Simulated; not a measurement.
**Run report: AlN$_{2}$H$_{6}$Br, molecular dynamics (part 1 of 4)**

System: AlN$_{2}$H$_{6}$Br.
Method: RKS PBE0-D4/def2-SVP.

It belongs to a series of runs on one base structure; here: dynamics from the highest image of the converged band. Figures and captions count atoms from 1; the log counts them from 0 in places.

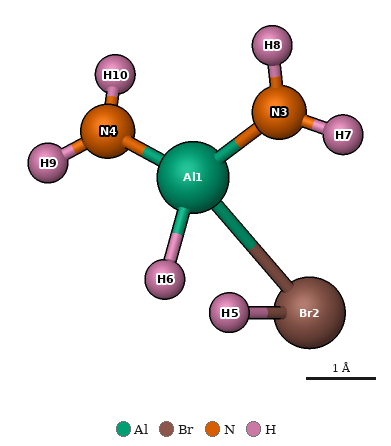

Figure 1. The structure as given in the input (ball-and-stick view, seen at a tilt; atoms are numbered from 1 in the order of the input). Sticks mark near contacts. Bond lengths as drawn: Al–Br 2.87 Å, Al–H 1.64 Å, Al–N 1.77 Å, Br–H 1.55 Å and H–N 1.01 Å.

## Key numbers

| quantity | value |
| --- | --- |
| outcome | finished |
| mean temperature over the second half | 140 K |
| trajectory | 200 steps, 100 fs |
| ensemble | nve |
| temperature in the input | 100.0 K |
| time step | 0.5 fs |
| potential energy (last step) | −79695.3293 eV |
| mean-field energy (last step) | −79695.1777 eV |
| largest force (length of the vector) (last step) | 0.946 eV/Å |
| hardware | 2 threads of Intel Xeon (Granite Rapids), 16 GiB of memory available, shared host |
| wall time | 8.6 min (CPU time 16 min) |
| peak memory | 0.27 GiB |

So short a trajectory is not equilibrated.

## Input file
```yaml
crystal:
  periodic: [false, false, false]
  atoms:
    - { symbol: Al, position_ang: [-0.002699, -0.105571, 0.253566] }
    - { symbol: Br, position_ang: [2.085955, -0.423426, -1.68959] }
    - { symbol: "N", position_ang: [0.124011, 1.647089, 0.464322] }
    - { symbol: "N", position_ang: [-1.50806, -0.965742, -0.095854] }
    - { symbol: H, position_ang: [1.793838, -0.950802, -0.264797] }
    - { symbol: H, position_ang: [1.153529, -1.107455, 0.857011] }
    - { symbol: H, position_ang: [0.932042, 2.209853, 0.229264] }
    - { symbol: H, position_ang: [-0.636105, 2.232378, 0.789253] }
    - { symbol: H, position_ang: [-1.650532, -1.955632, 0.066698] }
    - { symbol: H, position_ang: [-2.291881, -0.580691, -0.609874] }
basis:
  gaussian: { orbitals: def2-SVP }
hamiltonian:
  xc: pbe0
  dispersion: d4
md:
  timestep: 0.5
  n_steps: 200
  ensemble: nve
  temperature: 100.0
  initial_velocities: maxwell_boltzmann
  seed: 4968
```

Run as:
```bash
dft run input.yaml --threads 2 --pin off --max-ram 3072MiB --backend cpu --events-out ev --progress --plain --runs-dir out
```

## What the program printed
```
Engine: dft, x86_64-unknown-linux-gnu
Functional definition: PBE0
  parameter a = 0.25
  parameter kappa = 0.804
  parameter beta = 0.06672455060314922
  exchange = (1 - a)*pbe_x(kappa = kappa, mu = beta*pi^2/3) + a*exact_x
  correlation = pbe_c(beta = beta)
1142 factors; integrals over basis functions are off by at most 4.3e-4 eV
mean field evaluation 1: about -79684.0996 eV, gradient 7.4e1 eV
mean field evaluation 2: about -79667.6849 eV, gradient 1.1e2 eV
mean field evaluation 4: about -79695.0877 eV, gradient 2.1e0 eV
mean field evaluation 8: about -79695.1103 eV, gradient 9.6e-2 eV
mean field evaluation 16: about -79695.1103 eV, gradient 2.7e-5 eV
mean field -79695.11029219 eV, -2928.7412839519 hartree, gradient 2.7e-5 eV, S^2 0.000000; 0 other end points of the search recorded, 0 dependent functions left out
the calculation of the forces begins
reference -79695.11032239 eV, -2928.7412850620 hartree; 34, 34 occupied and 74, 74 virtual orbitals, 1142 factors
md step     0: t =     0.00 fs  T =   100.0 K  F+E_penalty+E_count = -79695.27826730 eV  E_kin = 0.103408 eV  conserved = -79695.17485930 eV  (26 SCF iters)
these checks for a lower state are left out or cut short: starts, cluster_reference, orbital_swaps, neighbouring_geometries, increment
1142 factors; integrals over basis functions are off by at most 4.4e-4 eV
mean field -79695.10892532 eV, -2928.7412337203 hartree, gradient 1.7e-5 eV, S^2 0.000000; 0 other end points of the search recorded, 0 dependent functions left out
the calculation of the forces begins
reference -79695.10895550 eV, -2928.7412348295 hartree; 34, 34 occupied and 74, 74 virtual orbitals, 1142 factors
md step     1: t =     0.50 fs  T =    98.8 K  F+E_penalty+E_count = -79695.27698636 eV  E_kin = 0.102148 eV  conserved = -79695.17483857 eV  (23 SCF iters)
[... from here on the SCF iterations and repeated set-up lines of each step are left out, up to the last step ...]
md step     2: t =     1.00 fs  T =    96.0 K  F+E_penalty+E_count = -79695.27406599 eV  E_kin = 0.099278 eV  conserved = -79695.17478839 eV  (23 SCF iters)
md step     3: t =     1.50 fs  T =    92.4 K  F+E_penalty+E_count = -79695.27028297 eV  E_kin = 0.095552 eV  conserved = -79695.17473073 eV  (23 SCF iters)
md step     4: t =     2.00 fs  T =    88.8 K  F+E_penalty+E_count = -79695.26652936 eV  E_kin = 0.091838 eV  conserved = -79695.17469130 eV  (23 SCF iters)
md step     5: t =     2.50 fs  T =    85.8 K  F+E_penalty+E_count = -79695.26341456 eV  E_kin = 0.088728 eV  conserved = -79695.17468674 eV  (23 SCF iters)
md step     6: t =     3.00 fs  T =    83.5 K  F+E_penalty+E_count = -79695.26101366 eV  E_kin = 0.086299 eV  conserved = -79695.17471460 eV  (23 SCF iters)
md step     7: t =     3.50 fs  T =    81.4 K  F+E_penalty+E_count = -79695.25890112 eV  E_kin = 0.084145 eV  conserved = -79695.17475611 eV  (23 SCF iters)
md step     8: t =     4.00 fs  T =    79.0 K  F+E_penalty+E_count = -79695.25644034 eV  E_kin = 0.081654 eV  conserved = -79695.17478642 eV  (23 SCF iters)
md step     9: t =     4.50 fs  T =    75.8 K  F+E_penalty+E_count = -79695.25316466 eV  E_kin = 0.078377 eV  conserved = -79695.17478803 eV  (23 SCF iters)
md step    10: t =     5.00 fs  T =    71.8 K  F+E_penalty+E_count = -79695.24904794 eV  E_kin = 0.074289 eV  conserved = -79695.17475878 eV  (23 SCF iters)
md step    11: t =     5.50 fs  T =    67.5 K  F+E_penalty+E_count = -79695.24454247 eV  E_kin = 0.069831 eV  conserved = -79695.17471108 eV  (24 SCF iters)
md step    12: t =     6.00 fs  T =    63.6 K  F+E_penalty+E_count = -79695.24038937 eV  E_kin = 0.065724 eV  conserved = -79695.17466520 eV  (23 SCF iters)
md step    13: t =     6.50 fs  T =    60.6 K  F+E_penalty+E_count = -79695.23730357 eV  E_kin = 0.062663 eV  conserved = -79695.17464027 eV  (23 SCF iters)
md step    14: t =     7.00 fs  T =    59.0 K  F+E_penalty+E_count = -79695.23567385 eV  E_kin = 0.061027 eV  conserved = -79695.17464675 eV  (23 SCF iters)
md step    15: t =     7.50 fs  T =    58.7 K  F+E_penalty+E_count = -79695.23539847 eV  E_kin = 0.060716 eV  conserved = -79695.17468244 eV  (23 SCF iters)
md step    16: t =     8.00 fs  T =    59.2 K  F+E_penalty+E_count = -79695.23592026 eV  E_kin = 0.061187 eV  conserved = -79695.17473309 eV  (23 SCF iters)
md step    17: t =     8.50 fs  T =    59.6 K  F+E_penalty+E_count = -79695.23645082 eV  E_kin = 0.061673 eV  conserved = -79695.17477762 eV  (23 SCF iters)
md step    18: t =     9.00 fs  T =    59.5 K  F+E_penalty+E_count = -79695.23630025 eV  E_kin = 0.061504 eV  conserved = -79695.17479661 eV  (23 SCF iters)
md step    19: t =     9.50 fs  T =    58.4 K  F+E_penalty+E_count = -79695.23517769 eV  E_kin = 0.060396 eV  conserved = -79695.17478136 eV  (23 SCF iters)
md step    20: t =    10.00 fs  T =    56.7 K  F+E_penalty+E_count = -79695.23332305 eV  E_kin = 0.058584 eV  conserved = -79695.17473916 eV  (23 SCF iters)
md step    21: t =    10.50 fs  T =    54.8 K  F+E_penalty+E_count = -79695.23139074 eV  E_kin = 0.056700 eV  conserved = -79695.17469112 eV  (23 SCF iters)
md step    22: t =    11.00 fs  T =    53.6 K  F+E_penalty+E_count = -79695.23012259 eV  E_kin = 0.055461 eV  conserved = -79695.17466202 eV  (27 SCF iters)
md step    23: t =    11.50 fs  T =    53.5 K  F+E_penalty+E_count = -79695.22996733 eV  E_kin = 0.055300 eV  conserved = -79695.17466694 eV  (23 SCF iters)
md step    24: t =    12.00 fs  T =    54.3 K  F+E_penalty+E_count = -79695.23085016 eV  E_kin = 0.056147 eV  conserved = -79695.17470268 eV  (23 SCF iters)
md step    25: t =    12.50 fs  T =    55.6 K  F+E_penalty+E_count = -79695.23222096 eV  E_kin = 0.057471 eV  conserved = -79695.17474991 eV  (23 SCF iters)
md step    26: t =    13.00 fs  T =    56.6 K  F+E_penalty+E_count = -79695.23335052 eV  E_kin = 0.058566 eV  conserved = -79695.17478404 eV  (23 SCF iters)
md step    27: t =    13.50 fs  T =    57.0 K  F+E_penalty+E_count = -79695.23370843 eV  E_kin = 0.058920 eV  conserved = -79695.17478829 eV  (23 SCF iters)
md step    28: t =    14.00 fs  T =    56.5 K  F+E_penalty+E_count = -79695.23322478 eV  E_kin = 0.058464 eV  conserved = -79695.17476102 eV  (23 SCF iters)
md step    29: t =    14.50 fs  T =    55.7 K  F+E_penalty+E_count = -79695.23231946 eV  E_kin = 0.057604 eV  conserved = -79695.17471497 eV  (23 SCF iters)
md step    30: t =    15.00 fs  T =    55.2 K  F+E_penalty+E_count = -79695.23170643 eV  E_kin = 0.057036 eV  conserved = -79695.17467053 eV  (23 SCF iters)
md step    31: t =    15.50 fs  T =    55.5 K  F+E_penalty+E_count = -79695.23207676 eV  E_kin = 0.057430 eV  conserved = -79695.17464672 eV  (23 SCF iters)
md step    32: t =    16.00 fs  T =    57.2 K  F+E_penalty+E_count = -79695.23380046 eV  E_kin = 0.059147 eV  conserved = -79695.17465380 eV  (22 SCF iters)
md step    33: t =    16.50 fs  T =    60.0 K  F+E_penalty+E_count = -79695.23676527 eV  E_kin = 0.062076 eV  conserved = -79695.17468949 eV  (23 SCF iters)
md step    34: t =    17.00 fs  T =    63.5 K  F+E_penalty+E_count = -79695.24041275 eV  E_kin = 0.065673 eV  conserved = -79695.17473984 eV  (23 SCF iters)
md step    35: t =    17.50 fs  T =    66.9 K  F+E_penalty+E_count = -79695.24395797 eV  E_kin = 0.069174 eV  conserved = -79695.17478441 eV  (22 SCF iters)
md step    36: t =    18.00 fs  T =    69.5 K  F+E_penalty+E_count = -79695.24670878 eV  E_kin = 0.071904 eV  conserved = -79695.17480473 eV  (23 SCF iters)
md step    37: t =    18.50 fs  T =    71.1 K  F+E_penalty+E_count = -79695.24835273 eV  E_kin = 0.073560 eV  conserved = -79695.17479267 eV  (23 SCF iters)
md step    38: t =    19.00 fs  T =    71.9 K  F+E_penalty+E_count = -79695.24907988 eV  E_kin = 0.074325 eV  conserved = -79695.17475538 eV  (23 SCF iters)
md step    39: t =    19.50 fs  T =    72.3 K  F+E_penalty+E_count = -79695.24946851 eV  E_kin = 0.074755 eV  conserved = -79695.17471304 eV  (23 SCF iters)
md step    40: t =    20.00 fs  T =    73.0 K  F+E_penalty+E_count = -79695.25017220 eV  E_kin = 0.075483 eV  conserved = -79695.17468910 eV  (23 SCF iters)
md step    41: t =    20.50 fs  T =    74.3 K  F+E_penalty+E_count = -79695.25155963 eV  E_kin = 0.076862 eV  conserved = -79695.17469755 eV  (23 SCF iters)
md step    42: t =    21.00 fs  T =    76.2 K  F+E_penalty+E_count = -79695.25350049 eV  E_kin = 0.078766 eV  conserved = -79695.17473488 eV  (23 SCF iters)
md step    43: t =    21.50 fs  T =    78.0 K  F+E_penalty+E_count = -79695.25541900 eV  E_kin = 0.080637 eV  conserved = -79695.17478205 eV  (23 SCF iters)
md step    44: t =    22.00 fs  T =    79.1 K  F+E_penalty+E_count = -79695.25658530 eV  E_kin = 0.081770 eV  conserved = -79695.17481505 eV  (23 SCF iters)
md step    45: t =    22.50 fs  T =    79.0 K  F+E_penalty+E_count = -79695.25648402 eV  E_kin = 0.081666 eV  conserved = -79695.17481773 eV  (23 SCF iters)
md step    46: t =    23.00 fs  T =    77.6 K  F+E_penalty+E_count = -79695.25506864 eV  E_kin = 0.080280 eV  conserved = -79695.17478853 eV  (26 SCF iters)
md step    47: t =    23.50 fs  T =    75.5 K  F+E_penalty+E_count = -79695.25279003 eV  E_kin = 0.078050 eV  conserved = -79695.17473959 eV  (23 SCF iters)
md step    48: t =    24.00 fs  T =    73.2 K  F+E_penalty+E_count = -79695.25040749 eV  E_kin = 0.075717 eV  conserved = -79695.17469080 eV  (23 SCF iters)
md step    49: t =    24.50 fs  T =    71.6 K  F+E_penalty+E_count = -79695.24868103 eV  E_kin = 0.074020 eV  conserved = -79695.17466067 eV  (23 SCF iters)
md step    50: t =    25.00 fs  T =    71.0 K  F+E_penalty+E_count = -79695.24808115 eV  E_kin = 0.073422 eV  conserved = -79695.17465955 eV  (22 SCF iters)
md step    51: t =    25.50 fs  T =    71.5 K  F+E_penalty+E_count = -79695.24862699 eV  E_kin = 0.073941 eV  conserved = -79695.17468575 eV  (23 SCF iters)
md step    52: t =    26.00 fs  T =    72.7 K  F+E_penalty+E_count = -79695.24991087 eV  E_kin = 0.075184 eV  conserved = -79695.17472680 eV  (23 SCF iters)
md step    53: t =    26.50 fs  T =    74.0 K  F+E_penalty+E_count = -79695.25129525 eV  E_kin = 0.076531 eV  conserved = -79695.17476394 eV  (23 SCF iters)
md step    54: t =    27.00 fs  T =    74.9 K  F+E_penalty+E_count = -79695.25220582 eV  E_kin = 0.077426 eV  conserved = -79695.17477992 eV  (23 SCF iters)
md step    55: t =    27.50 fs  T =    75.1 K  F+E_penalty+E_count = -79695.25239904 eV  E_kin = 0.077632 eV  conserved = -79695.17476690 eV  (22 SCF iters)
md step    56: t =    28.00 fs  T =    74.8 K  F+E_penalty+E_count = -79695.25208065 eV  E_kin = 0.077350 eV  conserved = -79695.17473114 eV  (22 SCF iters)
md step    57: t =    28.50 fs  T =    74.6 K  F+E_penalty+E_count = -79695.25180501 eV  E_kin = 0.077114 eV  conserved = -79695.17469132 eV  (23 SCF iters)
md step    58: t =    29.00 fs  T =    75.0 K  F+E_penalty+E_count = -79695.25218654 eV  E_kin = 0.077517 eV  conserved = -79695.17466938 eV  (23 SCF iters)
md step    59: t =    29.50 fs  T =    76.3 K  F+E_penalty+E_count = -79695.25356249 eV  E_kin = 0.078884 eV  conserved = -79695.17467868 eV  (23 SCF iters)
md step    60: t =    30.00 fs  T =    78.4 K  F+E_penalty+E_count = -79695.25578806 eV  E_kin = 0.081072 eV  conserved = -79695.17471635 eV  (23 SCF iters)
md step    61: t =    30.50 fs  T =    80.8 K  F+E_penalty+E_count = -79695.25828072 eV  E_kin = 0.083516 eV  conserved = -79695.17476472 eV  (23 SCF iters)
md step    62: t =    31.00 fs  T =    82.7 K  F+E_penalty+E_count = -79695.26029119 eV  E_kin = 0.085490 eV  conserved = -79695.17480115 eV  (23 SCF iters)
md step    63: t =    31.50 fs  T =    83.6 K  F+E_penalty+E_count = -79695.26125241 eV  E_kin = 0.086443 eV  conserved = -79695.17480965 eV  (23 SCF iters)
md step    64: t =    32.00 fs  T =    83.4 K  F+E_penalty+E_count = -79695.26102838 eV  E_kin = 0.086240 eV  conserved = -79695.17478789 eV  (23 SCF iters)
md step    65: t =    32.50 fs  T =    82.4 K  F+E_penalty+E_count = -79695.25995368 eV  E_kin = 0.085207 eV  conserved = -79695.17474680 eV  (23 SCF iters)
md step    66: t =    33.00 fs  T =    81.2 K  F+E_penalty+E_count = -79695.25866668 eV  E_kin = 0.083962 eV  conserved = -79695.17470448 eV  (23 SCF iters)
md step    67: t =    33.50 fs  T =    80.4 K  F+E_penalty+E_count = -79695.25782789 eV  E_kin = 0.083150 eV  conserved = -79695.17467828 eV  (23 SCF iters)
md step    68: t =    34.00 fs  T =    80.4 K  F+E_penalty+E_count = -79695.25784787 eV  E_kin = 0.083170 eV  conserved = -79695.17467810 eV  (23 SCF iters)
md step    69: t =    34.50 fs  T =    81.3 K  F+E_penalty+E_count = -79695.25873130 eV  E_kin = 0.084028 eV  conserved = -79695.17470291 eV  (26 SCF iters)
md step    70: t =    35.00 fs  T =    82.5 K  F+E_penalty+E_count = -79695.26009310 eV  E_kin = 0.085352 eV  conserved = -79695.17474133 eV  (23 SCF iters)
md step    71: t =    35.50 fs  T =    83.7 K  F+E_penalty+E_count = -79695.26133785 eV  E_kin = 0.086562 eV  conserved = -79695.17477590 eV  (23 SCF iters)
md step    72: t =    36.00 fs  T =    84.3 K  F+E_penalty+E_count = -79695.26193325 eV  E_kin = 0.087143 eV  conserved = -79695.17479013 eV  (23 SCF iters)
md step    73: t =    36.50 fs  T =    84.0 K  F+E_penalty+E_count = -79695.26166576 eV  E_kin = 0.086890 eV  conserved = -79695.17477601 eV  (23 SCF iters)
md step    74: t =    37.00 fs  T =    83.2 K  F+E_penalty+E_count = -79695.26076211 eV  E_kin = 0.086023 eV  conserved = -79695.17473865 eV  (23 SCF iters)
md step    75: t =    37.50 fs  T =    82.3 K  F+E_penalty+E_count = -79695.25980640 eV  E_kin = 0.085111 eV  conserved = -79695.17469509 eV  (23 SCF iters)
md step    76: t =    38.00 fs  T =    82.0 K  F+E_penalty+E_count = -79695.25947452 eV  E_kin = 0.084808 eV  conserved = -79695.17466653 eV  (23 SCF iters)
md step    77: t =    38.50 fs  T =    82.7 K  F+E_penalty+E_count = -79695.26020762 eV  E_kin = 0.085540 eV  conserved = -79695.17466717 eV  (23 SCF iters)
md step    78: t =    39.00 fs  T =    84.4 K  F+E_penalty+E_count = -79695.26199431 eV  E_kin = 0.087298 eV  conserved = -79695.17469641 eV  (23 SCF iters)
md step    79: t =    39.50 fs  T =    86.7 K  F+E_penalty+E_count = -79695.26438031 eV  E_kin = 0.089641 eV  conserved = -79695.17473921 eV  (23 SCF iters)
md step    80: t =    40.00 fs  T =    88.9 K  F+E_penalty+E_count = -79695.26669922 eV  E_kin = 0.091925 eV  conserved = -79695.17477460 eV  (23 SCF iters)
md step    81: t =    40.50 fs  T =    90.5 K  F+E_penalty+E_count = -79695.26839592 eV  E_kin = 0.093609 eV  conserved = -79695.17478674 eV  (23 SCF iters)
md step    82: t =    41.00 fs  T =    91.4 K  F+E_penalty+E_count = -79695.26927411 eV  E_kin = 0.094502 eV  conserved = -79695.17477195 eV  (23 SCF iters)
md step    83: t =    41.50 fs  T =    91.7 K  F+E_penalty+E_count = -79695.26955673 eV  E_kin = 0.094818 eV  conserved = -79695.17473912 eV  (23 SCF iters)
md step    84: t =    42.00 fs  T =    91.9 K  F+E_penalty+E_count = -79695.26975161 eV  E_kin = 0.095047 eV  conserved = -79695.17470418 eV  (23 SCF iters)
md step    85: t =    42.50 fs  T =    92.6 K  F+E_penalty+E_count = -79695.27040284 eV  E_kin = 0.095720 eV  conserved = -79695.17468299 eV  (23 SCF iters)
md step    86: t =    43.00 fs  T =    94.0 K  F+E_penalty+E_count = -79695.27184306 eV  E_kin = 0.097158 eV  conserved = -79695.17468468 eV  (23 SCF iters)
md step    87: t =    43.50 fs  T =    96.1 K  F+E_penalty+E_count = -79695.27404806 eV  E_kin = 0.099339 eV  conserved = -79695.17470865 eV  (23 SCF iters)
md step    88: t =    44.00 fs  T =    98.5 K  F+E_penalty+E_count = -79695.27664578 eV  E_kin = 0.101901 eV  conserved = -79695.17474482 eV  (23 SCF iters)
md step    89: t =    44.50 fs  T =   100.9 K  F+E_penalty+E_count = -79695.27907384 eV  E_kin = 0.104296 eV  conserved = -79695.17477753 eV  (23 SCF iters)
md step    90: t =    45.00 fs  T =   102.5 K  F+E_penalty+E_count = -79695.28082444 eV  E_kin = 0.106033 eV  conserved = -79695.17479173 eV  (23 SCF iters)
md step    91: t =    45.50 fs  T =   103.4 K  F+E_penalty+E_count = -79695.28167869 eV  E_kin = 0.106899 eV  conserved = -79695.17477955 eV  (23 SCF iters)
md step    92: t =    46.00 fs  T =   103.6 K  F+E_penalty+E_count = -79695.28182693 eV  E_kin = 0.107082 eV  conserved = -79695.17474471 eV  (26 SCF iters)
md step    93: t =    46.50 fs  T =   103.6 K  F+E_penalty+E_count = -79695.28180782 eV  E_kin = 0.107106 eV  conserved = -79695.17470208 eV  (23 SCF iters)
md step    94: t =    47.00 fs  T =   104.1 K  F+E_penalty+E_count = -79695.28227752 eV  E_kin = 0.107606 eV  conserved = -79695.17467106 eV  (23 SCF iters)
md step    95: t =    47.50 fs  T =   105.5 K  F+E_penalty+E_count = -79695.28371121 eV  E_kin = 0.109045 eV  conserved = -79695.17466575 eV  (23 SCF iters)
md step    96: t =    48.00 fs  T =   107.8 K  F+E_penalty+E_count = -79695.28618677 eV  E_kin = 0.111499 eV  conserved = -79695.17468742 eV  (23 SCF iters)
md step    97: t =    48.50 fs  T =   110.9 K  F+E_penalty+E_count = -79695.28936553 eV  E_kin = 0.114641 eV  conserved = -79695.17472409 eV  (23 SCF iters)
md step    98: t =    49.00 fs  T =   114.0 K  F+E_penalty+E_count = -79695.29267558 eV  E_kin = 0.117918 eV  conserved = -79695.17475753 eV  (23 SCF iters)
md step    99: t =    49.50 fs  T =   116.8 K  F+E_penalty+E_count = -79695.29559188 eV  E_kin = 0.120819 eV  conserved = -79695.17477324 eV  (23 SCF iters)
md step   100: t =    50.00 fs  T =   119.0 K  F+E_penalty+E_count = -79695.29786365 eV  E_kin = 0.123097 eV  conserved = -79695.17476674 eV  (23 SCF iters)
md step   101: t =    50.50 fs  T =   120.7 K  F+E_penalty+E_count = -79695.29958718 eV  E_kin = 0.124843 eV  conserved = -79695.17474432 eV  (23 SCF iters)
md step   102: t =    51.00 fs  T =   122.2 K  F+E_penalty+E_count = -79695.30111085 eV  E_kin = 0.126392 eV  conserved = -79695.17471877 eV  (23 SCF iters)
md step   103: t =    51.50 fs  T =   123.9 K  F+E_penalty+E_count = -79695.30283721 eV  E_kin = 0.128134 eV  conserved = -79695.17470311 eV  (24 SCF iters)
```
